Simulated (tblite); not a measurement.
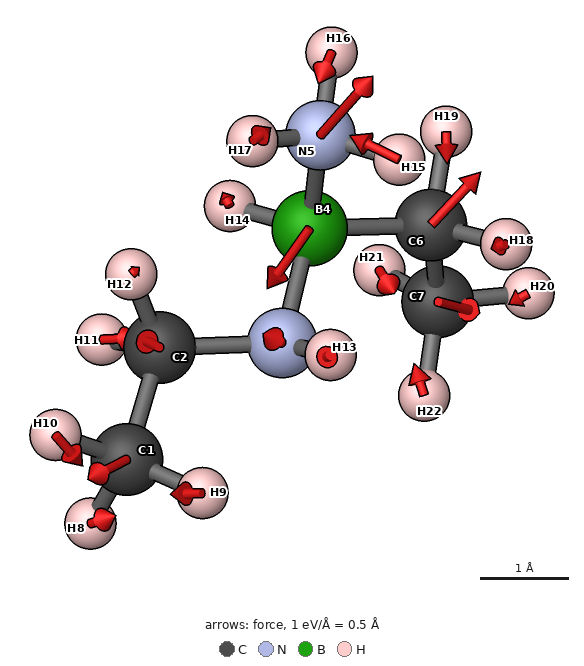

Starting geometry of C4H15BN2 with the computed forces as red arrows. Style: ball-and-stick. Shown from a free direction.

Computed with GFN2-xTB geometry optimisation, gas phase (tblite). 

What follows when this structure is relaxed?

Answer. It isn't relaxed: the largest force vector, on an N atom, is 2.42 eV/Å. The final displacements follow the starting forces only in part (cosine between the two patterns 0.37). The atom that moves furthest after the best rigid fit is an H atom (1.88 Å). Largest moves by element: H 1.88 Å, N 1.34 Å, B 0.78 Å, C 0.41 Å. Some distances before and after: B–N 1.554 → 3.647 Å, B–N 1.514 → 1.378 Å, H–N 1.057 → 1.013 Å, C–H 1.131 → 1.094 Å. Bonds break: B–N (1.55 → 3.65 Å). Among the angles between lasting bonds that change: C–N–B 110.5° → 128.3°, N–B–H 107.5° → 118.8°, C–B–H 112.9° → 121.1°. Groups turn about C–C by about 35°. Over 168 geometry steps the energy falls by 106.6 kJ/mol.

The GFN2-xTB geometry optimisation behind this (22 atoms in its input) took 1.2 s on one thread of Arm Neoverse V1, with a peak memory of 0.18 GiB. The host was shared with other jobs.
